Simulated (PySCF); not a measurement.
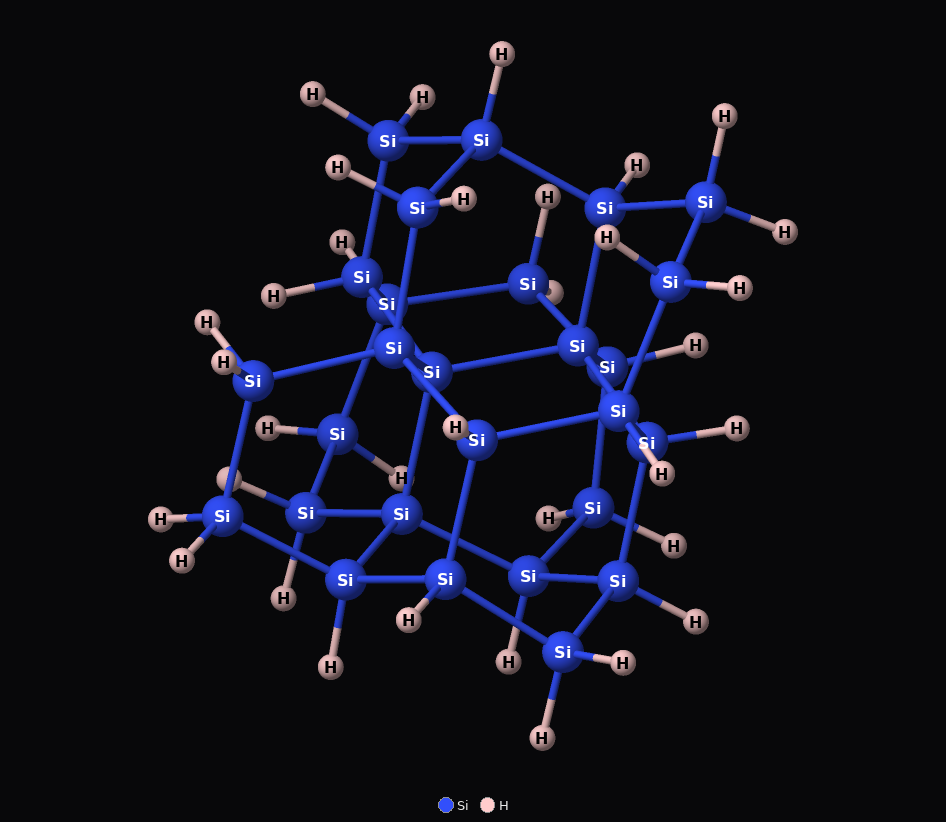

The computed structure is the end point of a GFN2-xTB optimisation. No frequency run is at hand to confirm it as a minimum. Properties computed with PBE/6-31G*, gas phase (PySCF 2.14.0). Excitations: vertical, linear response.

Computed properties:

The species is Si27H34.
- dipole moment: 0.18 D
- HOMO energy (Kohn–Sham orbital): −5.83 eV
- LUMO energy (Kohn–Sham orbital): −2.27 eV
- HOMO–LUMO gap: 3.56 eV
- mean static polarisability: 744.6 bohr³
- lowest vertical singlet excitation: 3.61 eV
- its oscillator strength: 0.000

The geometry is semi-empirical. Around Si such bond lengths and angles can be off by a tenth of an ångström or more and by several degrees, and values that hang on the shape move with them.

Cost: the TDDFT PBE/6-31G* run behind this (61 atoms in its input) took 1.7 min on 4 threads of Intel Xeon Platinum 8375C, with a peak memory of 2.7 GiB. The host was shared with other jobs, which can slow a run.
